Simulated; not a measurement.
```sh
dft run in.yaml --threads 2 --pin off --events-out ev --progress --plain --max-ram 4352MiB
```

```yaml
crystal:
  periodic: [false, false, false]
  atoms:
    - {symbol: B, position_ang: [-1.767340, 0.011520, -0.575975]}
    - {symbol: Si, position_ang: [0.120828, 0.049586, -0.600175]}
    - {symbol: C, position_ang: [1.064341, -0.079017, 0.850389]}
    - {symbol: H, position_ang: [-2.917470, -0.235214, -0.474254]}
    - {symbol: H, position_ang: [0.760079, 0.439220, -1.877972]}
    - {symbol: H, position_ang: [2.111672, 0.199742, 0.884402]}
    - {symbol: H, position_ang: [0.627891, -0.385837, 1.793586]}
basis:
  gaussian: {orbitals: def2-TZVPP}
magnetization: {spin_polarized: true, initial_magnetization: 1}
hamiltonian: {xc: {name: wB97M-V}}
```

Describe the molecule in this file.

It has 7 atoms: 1 carbon, 4 hydrogen, 1 boron and 1 silicon (CH4BSi). The point group is C1. It is an open-shell species. Coordination, clear cases only: 1 Si trigonal planar; 1 C trigonal planar.

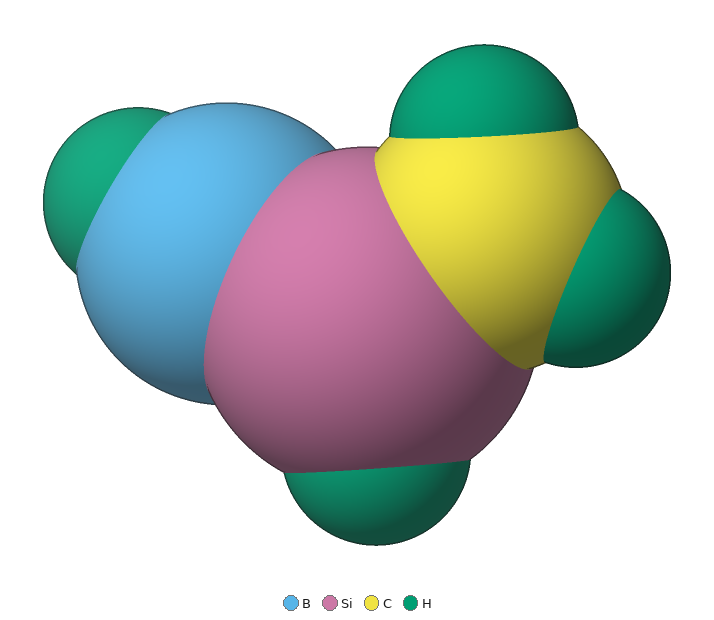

The wB97M-V/def2-TZVPP run behind this (7 atoms in its input) took 15 s on 2 threads of Intel Xeon 6975P-C. The host was shared with other jobs. The program was a development build.
